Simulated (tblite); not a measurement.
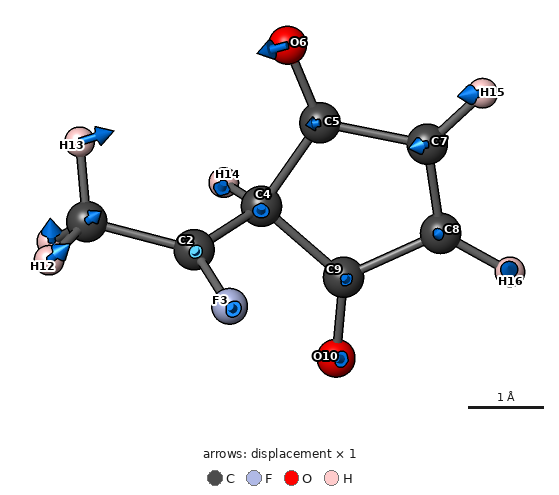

A relaxation of C₇H₆FO₂ (multiplicity 2). The starting structure is drawn; blue arrows show the displacements, at their true length. The two geometries are superimposed by the best rigid fit.

A ball-and-stick model, seen from a free direction.

Computed with GFN2-xTB geometry optimisation, gas phase in tblite 0.8.0. 

**Describe the change and its energy.**

An H atom moves most after the best rigid fit: 0.52 Å. By element the largest moves are H 0.52 Å, O 0.49 Å, C 0.32 Å, F 0.32 Å. Among the contacts that change: C–C 1.491 → 1.576 Å, C–C 1.479 → 1.438 Å, C–C 1.499 → 1.465 Å, C–C 1.511 → 1.541 Å. Bond angles that change, for instance: C–C–C 111.1° → 98.3°, O–C–C 121.8° → 131.3°, C–C–O 122.3° → 129.3°. The energy falls by 8.14 kcal/mol in 118 geometry steps. Cost: 0.65 s on 1 thread of Arm Neoverse V2, on a shared host.
